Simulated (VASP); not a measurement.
# A VASP study of VCrO4 (optB86b-vdW + U): structure first, properties next, part 4 of 8

How well does optB86b-vdW + U reproduce what experiment finds for VCrO4? The cell is relaxed first, and properties follow on it. The start is a cell from a database of measured crystal structures.

VASP 6.6.1; optB86b-vdW, DFT+U (Cr d 4 eV, V d 5 eV), spin-polarised from a ferromagnetic start; plane waves and PAW (V_sv, Cr_pv, O).

Still holding for the runs below: The magnetic state follows from one typed start and may not be the lowest.

So far, gap on the k-mesh (eV): step 2 (full relaxation (optB86b-vdW + U)) 2.12; step 3 (second relaxation) 2.12. The relaxed cell has a, b, c = 5.646, 8.285, 6.103 Å (conventional setting).

### 4. Density, ELF and potential (optB86b-vdW + U)

The relaxed cell gets a fresh self-consistent run, on a basis set for its own volume, to fix the density and to check the remaining stress.

Contents of INCAR:

```
SYSTEM = VCrO4
PREC = Accurate
ENCUT = 520
EDIFF = 1E-06
NELM = 100
ISMEAR = 0
SIGMA = 0.05
LREAL = .FALSE.
ALGO = Normal
GGA = MK
AGGAC = 0
LUSE_VDW = .TRUE.
PARAM1 = 0.1234
PARAM2 = 1
LASPH = .TRUE.
NBANDS = 73
ISPIN = 2
MAGMOM = 2 2 3 3 0 0 0 0 0 0 0 0
LDAU = .TRUE.
LDAUTYPE = 2
LDAUL = 2 2 -1
LDAUU = 5 4 0
LDAUJ = 0 0 0
LDAUPRINT = 1
LMAXMIX = 4
LORBIT = 11
LWAVE = .FALSE.
LCHARG = .TRUE.
NCORE = 2
ISIF = 2
LELF = .TRUE.
LVHAR = .TRUE.
```

Contents of POSCAR:

```
VCrO4
1.0
    2.8230055340     -4.1427358862      0.0000000000
    2.8230055340      4.1427358862      0.0000000000
    0.0000000000      0.0000000000      6.1030386435
V Cr O
2 2 8
Direct
    0.6412579368      0.3587420632      0.2500000000
    0.3587420632      0.6412579368      0.7500000000
    0.0000000000      0.0000000000      0.0000000000
    0.0000000000      0.0000000000      0.5000000000
    0.7612762714      0.2387237286      0.0269905369
    0.2387237286      0.7612762714      0.5269905369
    0.2387237286      0.7612762714      0.9730094631
    0.7612762714      0.2387237286      0.4730094631
    0.7855612089      0.7478143723      0.2500000000
    0.2144387911      0.2521856277      0.7500000000
    0.7478143723      0.7855612089      0.7500000000
    0.2521856277      0.2144387911      0.2500000000
```

Contents of KPOINTS:

```
Automatic mesh
0
Gamma
4 4 3
0 0 0
```

Potentials, in the order of the species: V_sv, Cr_pv and O (PBE family, release 64).

On the command line:

```
mpirun -np 8 vasp_std
```

Output:

```text
[banner, memory and clock lines left out]
running    8 mpi-ranks, on    1 nodes
 distrk:  each k-point on    8 cores,    1 groups
 distr:  one band on    2 cores,    4 groups

 POSCAR found type information on POSCAR V CrO
 POSCAR found :  3 types and      12 ions
 [... a notice as in an earlier step ...]

 [... a notice as in an earlier step ...]

 LDA part: xc-table for (Slater+PW92), standard interpolation
|                                                                             |
|           W    W    AA    RRRRR   N    N  II  N    N   GGGG   !!!           |
|           W    W   A  A   R    R  NN   N  II  NN   N  G    G  !!!           |
|           W    W  A    A  R    R  N N  N  II  N N  N  G       !!!           |
|           W WW W  AAAAAA  RRRRR   N  N N  II  N  N N  G  GGG   !            |
|           WW  WW  A    A  R   R   N   NN  II  N   NN  G    G                |
|           W    W  A    A  R    R  N    N  II  N    N   GGGG   !!!           |
|                                                                             |
|     The number of bands has been changed from the values supplied in        |
|     The orbitals not found in the WAVECAR file will be initialized with     |
|     random numbers, which is usually adequate. For correlated               |
|     calculations, however, you should redo the groundstate calculation.     |
|     I found NBANDS = 73. Now, NBANDS = 76.                                  |
|                                                                             |

 POSCAR, INCAR and KPOINTS ok, starting setup
 FFT: planning ... GRIDC
 FFT: planning ... GRID_SOFT
 FFT: planning ... GRID
 WAVECAR not read
 entering main loop
       N       E                     dE             d eps       ncg     rms          rms(c)
DAV:   1     0.133376946225E+04    0.13338E+04   -0.52647E+04  4272   0.139E+03
DAV:   2     0.346272044478E+02   -0.12991E+04   -0.12046E+04  4396   0.445E+02
DAV:   3    -0.898001720935E+02   -0.12443E+03   -0.12146E+03  4692   0.152E+02
DAV:   4    -0.925770702050E+02   -0.27769E+01   -0.27650E+01  4800   0.240E+01
DAV:   5    -0.926254649784E+02   -0.48395E-01   -0.48347E-01  5976   0.285E+00    0.713E+01
DAV:   6    -0.723084374894E+02    0.20317E+02   -0.12746E+02  5148   0.796E+01    0.406E+01
DAV:   7    -0.705741576307E+02    0.17343E+01   -0.82976E+01  4820   0.773E+01    0.352E+01
DAV:   8    -0.660830550431E+02    0.44911E+01   -0.99440E+00  4908   0.178E+01    0.203E+01
DAV:   9    -0.638267363703E+02    0.22563E+01   -0.25692E+00  5420   0.144E+01    0.530E+00
DAV:  10    -0.639360747977E+02   -0.10934E+00   -0.59255E-01  4660   0.355E+00    0.333E+00
DAV:  11    -0.638942238558E+02    0.41851E-01   -0.22018E-01  4768   0.221E+00    0.723E-01
DAV:  12    -0.638964156320E+02   -0.21918E-02   -0.17597E-02  4876   0.771E-01    0.381E-01
DAV:  13    -0.638964226458E+02   -0.70138E-05   -0.48562E-03  4624   0.313E-01    0.220E-01
DAV:  14    -0.638973938768E+02   -0.97123E-03   -0.95423E-04  4916   0.138E-01    0.149E-01
DAV:  15    -0.638975904572E+02   -0.19658E-03   -0.13172E-04  4496   0.527E-02    0.790E-02
DAV:  16    -0.638977000924E+02   -0.10964E-03   -0.17144E-04  4768   0.564E-02    0.293E-02
DAV:  17    -0.638977223462E+02   -0.22254E-04   -0.33623E-05  4448   0.255E-02    0.192E-02
DAV:  18    -0.638977261449E+02   -0.37986E-05   -0.76828E-06  4304   0.120E-02    0.115E-02
DAV:  19    -0.638977276698E+02   -0.15249E-05   -0.47061E-06  3464   0.961E-03    0.636E-03
DAV:  20    -0.638977286457E+02   -0.97593E-06   -0.14411E-06  2796   0.487E-03
   1 F= -.63897729E+02 E0= -.63897729E+02  d E =-.858510E-27  mag=     6.0000
```

It took 84 s on 8 MPI ranks of AMD EPYC 7R43, shared host; peak memory 2 GiB; 11 min of CPU time.

From OUTCAR (step 4):

```text
 Found     14 irreducible k-points:

   k-points           NKPTS =     14   k-points in BZ     NKDIM =     14   number of bands    NBANDS=     76

   NELECT =      98.0000    total number of electrons

atom =   1  type =  1  l = 2

 onsite density matrix

spin component  1

  0.3267 -0.0000 -0.0000 -0.0000  0.0000
 -0.0000  0.4517 -0.0000  0.0000 -0.0000
 -0.0000 -0.0000  0.3032  0.0000 -0.0731
 -0.0000  0.0000  0.0000  0.2513  0.0000
  0.0000 -0.0000 -0.0731  0.0000  0.2952

spin component  2

  0.3000  0.0000 -0.0000 -0.0000 -0.0000
  0.0000  0.4227 -0.0000  0.0000  0.0000
 -0.0000 -0.0000  0.3018  0.0000 -0.0661
 -0.0000  0.0000  0.0000  0.2073 -0.0000
 -0.0000  0.0000 -0.0661 -0.0000  0.2470

 occupancies and eigenvectors

  o =  0.2028  v =  0.0000  0.0000  0.0000  0.0000  0.0000  0.0000  0.0000  0.5555 -0.0000  0.8315      0.0000  0.0000  0.0000  0.0000  0.0000  0.0000  0.0000  0.0000  0.0000  0.0000
  o =  0.2073  v =  0.0000  0.0000  0.0000  0.0000  0.0000  0.0000 -0.0000 -0.0000  1.0000  0.0000      0.0000  0.0000  0.0000  0.0000  0.0000  0.0000  0.0000  0.0000  0.0000  0.0000
  o =  0.2259  v =  0.0000 -0.0000 -0.6875  0.0000 -0.7262  0.0000  0.0000  0.0000  0.0000  0.0000      0.0000  0.0000  0.0000  0.0000  0.0000  0.0000  0.0000  0.0000  0.0000  0.0000
  o =  0.2513  v =  0.0000 -0.0000  0.0000  1.0000  0.0000  0.0000  0.0000  0.0000  0.0000  0.0000      0.0000  0.0000  0.0000  0.0000  0.0000  0.0000  0.0000  0.0000  0.0000  0.0000
  o =  0.3000  v =  0.0000  0.0000  0.0000  0.0000  0.0000  1.0000  0.0000  0.0000  0.0000  0.0000      0.0000  0.0000  0.0000  0.0000  0.0000  0.0000  0.0000  0.0000  0.0000  0.0000
  o =  0.3267  v =  1.0000  0.0000  0.0000  0.0000  0.0000  0.0000  0.0000  0.0000  0.0000  0.0000      0.0000  0.0000  0.0000  0.0000  0.0000  0.0000  0.0000  0.0000  0.0000  0.0000
  o =  0.3459  v =  0.0000  0.0000  0.0000  0.0000  0.0000  0.0000 -0.0000 -0.8315 -0.0000  0.5555      0.0000  0.0000  0.0000  0.0000  0.0000  0.0000  0.0000  0.0000  0.0000  0.0000
  o =  0.3724  v =  0.0000  0.0000 -0.7262 -0.0000  0.6875  0.0000  0.0000  0.0000  0.0000  0.0000      0.0000  0.0000  0.0000  0.0000  0.0000  0.0000  0.0000  0.0000  0.0000  0.0000
  o =  0.4227  v =  0.0000  0.0000  0.0000  0.0000  0.0000  0.0000 -1.0000  0.0000 -0.0000  0.0000      0.0000  0.0000  0.0000  0.0000  0.0000  0.0000  0.0000  0.0000  0.0000  0.0000
  o =  0.4517  v =  0.0000  1.0000  0.0000 -0.0000 -0.0000  0.0000  0.0000  0.0000  0.0000  0.0000      0.0000  0.0000  0.0000  0.0000  0.0000  0.0000  0.0000  0.0000  0.0000  0.0000

atom =   2  type =  1  l = 2

 onsite density matrix

spin component  1

  0.3267 -0.0000 -0.0000 -0.0000 -0.0000
 -0.0000  0.4517 -0.0000  0.0000 -0.0000
 -0.0000 -0.0000  0.3032  0.0000 -0.0731
 -0.0000  0.0000  0.0000  0.2513  0.0000
 -0.0000 -0.0000 -0.0731  0.0000  0.2952

spin component  2

 occupancies and eigenvectors

  o =  0.2028  v =  0.0000  0.0000  0.0000  0.0000  0.0000  0.0000 -0.0000 -0.5555 -0.0000 -0.8315      0.0000  0.0000  0.0000  0.0000  0.0000  0.0000  0.0000  0.0000  0.0000  0.0000
  o =  0.2073  v =  0.0000  0.0000  0.0000  0.0000  0.0000  0.0000  0.0000 -0.0000  1.0000 -0.0000      0.0000  0.0000  0.0000  0.0000  0.0000  0.0000  0.0000  0.0000  0.0000  0.0000
  o =  0.2259  v =  0.0000 -0.0000 -0.6875  0.0000 -0.7262  0.0000  0.0000  0.0000  0.0000  0.0000      0.0000  0.0000  0.0000  0.0000  0.0000  0.0000  0.0000  0.0000  0.0000  0.0000
  o =  0.2513  v =  0.0000 -0.0000  0.0000  1.0000  0.0000  0.0000  0.0000  0.0000  0.0000  0.0000      0.0000  0.0000  0.0000  0.0000  0.0000  0.0000  0.0000  0.0000  0.0000  0.0000
  o =  0.3000  v =  0.0000  0.0000  0.0000  0.0000  0.0000  1.0000  0.0000  0.0000  0.0000  0.0000      0.0000  0.0000  0.0000  0.0000  0.0000  0.0000  0.0000  0.0000  0.0000  0.0000
  o =  0.3267  v =  1.0000  0.0000  0.0000  0.0000  0.0000  0.0000  0.0000  0.0000  0.0000  0.0000      0.0000  0.0000  0.0000  0.0000  0.0000  0.0000  0.0000  0.0000  0.0000  0.0000
  o =  0.3459  v =  0.0000  0.0000  0.0000  0.0000  0.0000  0.0000  0.0000  0.8315  0.0000 -0.5555      0.0000  0.0000  0.0000  0.0000  0.0000  0.0000  0.0000  0.0000  0.0000  0.0000
  o =  0.3724  v =  0.0000  0.0000 -0.7262 -0.0000  0.6875  0.0000  0.0000  0.0000  0.0000  0.0000      0.0000  0.0000  0.0000  0.0000  0.0000  0.0000  0.0000  0.0000  0.0000  0.0000
  o =  0.4227  v =  0.0000  0.0000  0.0000  0.0000  0.0000  0.0000 -1.0000  0.0000  0.0000 -0.0000      0.0000  0.0000  0.0000  0.0000  0.0000  0.0000  0.0000  0.0000  0.0000  0.0000
  o =  0.4517  v =  0.0000  1.0000  0.0000  0.0000 -0.0000  0.0000  0.0000  0.0000  0.0000  0.0000      0.0000  0.0000  0.0000  0.0000  0.0000  0.0000  0.0000  0.0000  0.0000  0.0000

atom =   3  type =  2  l = 2

 onsite density matrix

spin component  1

  0.9313  0.0000  0.0000  0.0889  0.0000
  0.0000  0.9180  0.0677  0.0000  0.1124
  0.0000  0.0677  0.7735  0.0000 -0.2823
  0.0889  0.0000  0.0000  0.2925  0.0000
  0.0000  0.1124 -0.2823  0.0000  0.4943

spin component  2

  0.0486  0.0000  0.0000 -0.0206  0.0000
  0.0000  0.0561 -0.0202  0.0000 -0.0253
  0.0000 -0.0202  0.0857  0.0000  0.0710
 -0.0206  0.0000  0.0000  0.1909  0.0000
  0.0000 -0.0253  0.0710  0.0000  0.1474

 occupancies and eigenvectors

[...]
0.0206  0.0000  0.0000  0.1909  0.0000
  0.0000  0.0253  0.0710  0.0000  0.1474

 occupancies and eigenvectors

  o =  0.0383  v =  0.0000  0.0000  0.0000  0.0000  0.0000  0.0000 -0.2603  0.8356  0.0000 -0.4838      0.0000  0.0000  0.0000  0.0000  0.0000  0.0000  0.0000  0.0000  0.0000  0.0000
  o =  0.0457  v =  0.0000  0.0000  0.0000  0.0000  0.0000 -0.9901  0.0000  0.0000  0.1406  0.0000      0.0000  0.0000  0.0000  0.0000  0.0000  0.0000  0.0000  0.0000  0.0000  0.0000
  o =  0.0498  v =  0.0000  0.0000  0.0000  0.0000  0.0000  0.0000 -0.9409 -0.1070  0.0000  0.3214      0.0000  0.0000  0.0000  0.0000  0.0000  0.0000  0.0000  0.0000  0.0000  0.0000
  o =  0.1938  v =  0.0000  0.0000  0.0000  0.0000  0.0000 -0.1406  0.0000  0.0000 -0.9901  0.0000      0.0000  0.0000  0.0000  0.0000  0.0000  0.0000  0.0000  0.0000  0.0000  0.0000
  o =  0.2012  v =  0.0000  0.0000  0.0000  0.0000  0.0000  0.0000 -0.2168 -0.5388  0.0000 -0.8141      0.0000  0.0000  0.0000  0.0000  0.0000  0.0000  0.0000  0.0000  0.0000  0.0000
  o =  0.2804  v = -0.1353  0.0000  0.0000 -0.9908  0.0000  0.0000  0.0000  0.0000  0.0000  0.0000      0.0000  0.0000  0.0000  0.0000  0.0000  0.0000  0.0000  0.0000  0.0000  0.0000
  o =  0.2916  v =  0.0000 -0.2050 -0.5159  0.0000 -0.8318  0.0000  0.0000  0.0000  0.0000  0.0000      0.0000  0.0000  0.0000  0.0000  0.0000  0.0000  0.0000  0.0000  0.0000  0.0000
  o =  0.9434  v = -0.9908  0.0000  0.0000  0.1353  0.0000  0.0000  0.0000  0.0000  0.0000  0.0000      0.0000  0.0000  0.0000  0.0000  0.0000  0.0000  0.0000  0.0000  0.0000  0.0000
  o =  0.9448  v =  0.0000 -0.8983  0.4366  0.0000 -0.0494  0.0000  0.0000  0.0000  0.0000  0.0000      0.0000  0.0000  0.0000  0.0000  0.0000  0.0000  0.0000  0.0000  0.0000  0.0000
  o =  0.9496  v =  0.0000 -0.3887 -0.7370  0.0000  0.5529  0.0000  0.0000  0.0000  0.0000  0.0000      0.0000  0.0000  0.0000  0.0000  0.0000  0.0000  0.0000  0.0000  0.0000  0.0000

 E-fermi :   3.0421

 spin component 1
 k-point     1 :       0.0000    0.0000    0.0000
  band No.  band energies     occupation
    ...
     48       1.4991      1.00000
     49       1.5177      1.00000
     50       1.6567      1.00000
     51       1.8459      1.00000
     52       2.4288      1.00000
     53       4.7956      0.00000
     54       5.2500      0.00000
     55       5.4661      0.00000
     56       5.6561      0.00000
     57       6.0965      0.00000
    ...

 k-point     2 :       0.2500    0.0000    0.0000
  band No.  band energies     occupation
    ...
     48       1.5405      1.00000
     49       1.7272      1.00000
     50       1.7537      1.00000
     51       2.1687      1.00000
     52       2.3438      1.00000
     53       4.8792      0.00000
     54       5.4304      0.00000
     55       5.6123      0.00000
     56       5.7463      0.00000
     57       5.8405      0.00000
    ...

 k-point     3 :       0.5000    0.0000    0.0000
  band No.  band energies     occupation
    ...
     48       1.5964      1.00000
     49       1.7408      1.00000
     50       1.7492      1.00000
     51       2.0498      1.00000
     52       2.6024      1.00000
     53       4.9486      0.00000
     54       5.5856      0.00000
     55       5.9069      0.00000
     56       5.9475      0.00000
     57       5.9796      0.00000
    ...

 k-point     4 :       0.2500    0.2500    0.0000
  band No.  band energies     occupation
    ...
     48       1.5911      1.00000
     49       1.5947      1.00000
     50       1.8984      1.00000
     51       2.0063      1.00000
     52       2.5927      1.00000
     53       4.9585      0.00000
     54       5.5151      0.00000
     55       5.7583      0.00000
     56       5.9815      0.00000
     57       6.0200      0.00000
    ...

Total vdW correction in eV:     18.8363092

  Total        0.0133564      0.0958609      0.1040632      0.0000000      0.0000000      0.0000000
  in kB        0.1499079      1.0759127      1.1679729      0.0000000      0.0000000      0.0000000
  external PRESSURE =       0.7979312 kB  Pullay stress =       0.0000000 kB

 POSITION                                       TOTAL-FORCE (eV/Angst)
 -----------------------------------------------------------------------------------
      2.82301     -1.17039      1.52576         0.000000      0.008845     -0.000000
      2.82301      1.17039      4.57728         0.000000     -0.008845      0.000000
      0.00000      0.00000      0.00000         0.000000      0.000000      0.000000
      0.00000      0.00000      3.05152         0.000000      0.000000      0.000000
      2.82301     -2.16480      0.16472         0.000000     -0.002452      0.000244
      2.82301      2.16480      3.21624         0.000000      0.002452      0.000244
      2.82301      2.16480      5.93831         0.000000      0.002452     -0.000244
      2.82301     -2.16480      2.88680         0.000000     -0.002452     -0.000244
      4.32873     -0.15638      1.52576        -0.004943      0.007634      0.000000
      1.31728      0.15638      4.57728         0.004943     -0.007634     -0.000000
      4.32873      0.15638      4.57728        -0.004943     -0.007634     -0.000000
      1.31728     -0.15638      1.52576         0.004943      0.007634      0.000000
 -----------------------------------------------------------------------------------
    total drift:                                0.000000      0.000000     -0.000000

  FREE ENERGIE OF THE ION-ELECTRON SYSTEM (eV)
  ---------------------------------------------------
  free  energy   TOTEN  =       -63.8977286457 eV

  energy  without entropy=      -63.8977286457  energy(sigma->0) =      -63.89772865

Total vdW correction in eV:     18.8363105

 magnetization (x)
# of ion       s       p       d       tot
------------------------------------------
    1        0.004   0.002   0.149   0.154
    2        0.004   0.002   0.149   0.154
    3        0.015   0.024   2.875   2.915
    4        0.015   0.024   2.875   2.915
    5       -0.002  -0.044   0.000  -0.046
    6       -0.002  -0.044   0.000  -0.046
    7       -0.002  -0.044   0.000  -0.046
    8       -0.002  -0.044   0.000  -0.046
    9       -0.003  -0.032   0.000  -0.035
   10       -0.003  -0.032   0.000  -0.035
   11       -0.003  -0.032   0.000  -0.035
   12       -0.003  -0.032   0.000  -0.035
--------------------------------------------------
tot          0.019  -0.253   6.049   5.815

[... 10 parts as in an earlier step ...]

[... 8 further parts left out ...]
```

With spin, VASP writes an ELF for each channel.

Numbers from this step:

* SCF cycles: 20
* bands: 76
* Fermi energy: 3.042 eV
* pressure: 0.07979 GPa

Valence electrons inside each PAW sphere by angular momentum. Sphere charges, by row:

```csv
atom,s (e),p (e),d (e),tot (e)
V1,2.394,6.412,3.061,11.87
V2,2.394,6.412,3.061,11.87
Cr3,0.277,6.32,3.911,10.51
Cr4,0.277,6.32,3.911,10.51
O5,1.582,3.431,0,5.013
O6,1.582,3.431,0,5.013
O7,1.582,3.431,0,5.013
O8,1.582,3.431,0,5.013
O9,1.559,3.484,0,5.043
O10,1.559,3.484,0,5.043
O11,1.559,3.484,0,5.043
O12,1.559,3.484,0,5.043
```

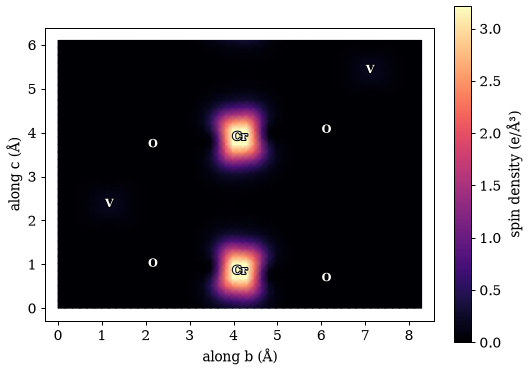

Spin density in the bc plane of the conventional cell at fractional x = 0.000, with atoms of V and Cr and O within 0.2 Å of it. The map starts off the cell's origin, so that atoms lie inside it.

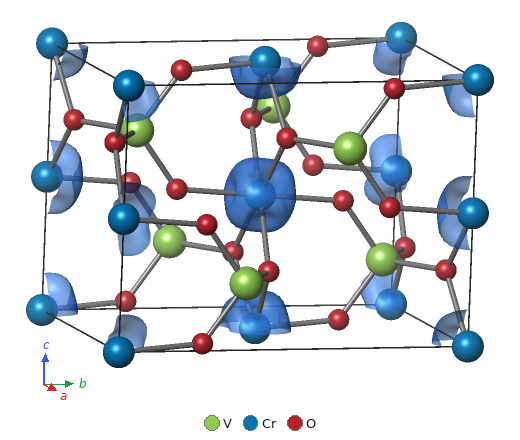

Surface of spin density = 0.28 e/Å³, which holds about 70 % of the integral of its size.

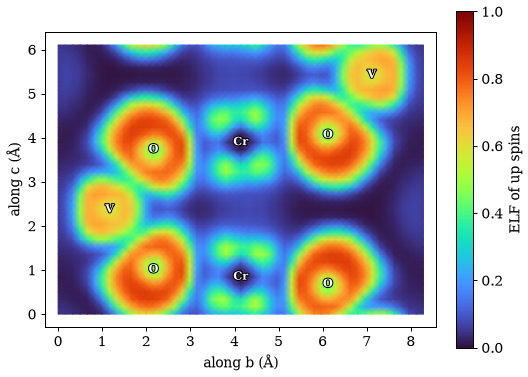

ELF of up spins in the bc plane of the conventional cell at fractional x = 0.000, with atoms of V and Cr and O within 0.2 Å of it. It is the smooth field of the valence electrons, not physical close to the nuclei. The map starts off the cell's origin, so that atoms lie inside it.

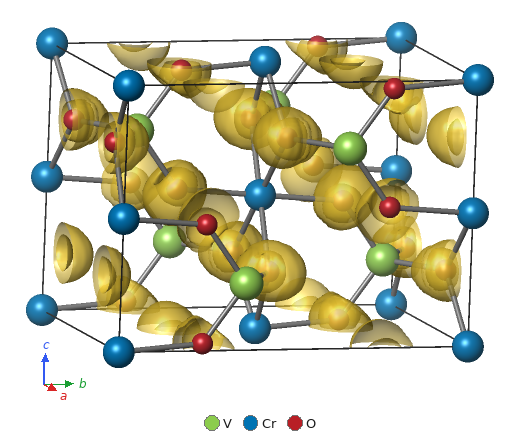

Surface of ELF of up spins = 0.78.

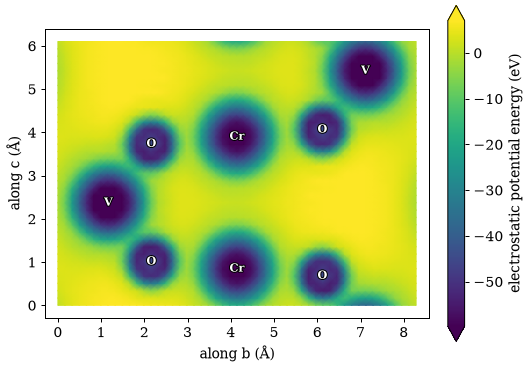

Electrostatic potential energy in the bc plane of the conventional cell at fractional x = 0.000, with atoms of V and Cr and O within 0.2 Å of it. With pseudopotentials it is smooth inside the atoms' cores, unlike the true potential. The map starts off the cell's origin, so that atoms lie inside it.

In this run the pressure is 0.08 GPa, small enough to go on.

(Continued in part 5 of 8.)

[Lines on the potential files, build, host, timing and source positions are cut from VASP's logs without a mark.]

[Logs are printed without paths, hosts, clocks, repeated set-up lines and the standing remarks that a program may print on its own settings, such as how far it seeks lower states.]

[Hosts, paths, dates, database ids (printed as entryN), source tags and the programs' standing remarks are cut or masked in the printed files.]

[A measured line is paired with the nearest computed mode of its activity, which favours agreement.]

[In band tables of VASP the shares of atoms and orbitals are scaled to a sum of 1 inside the atoms' spheres.]
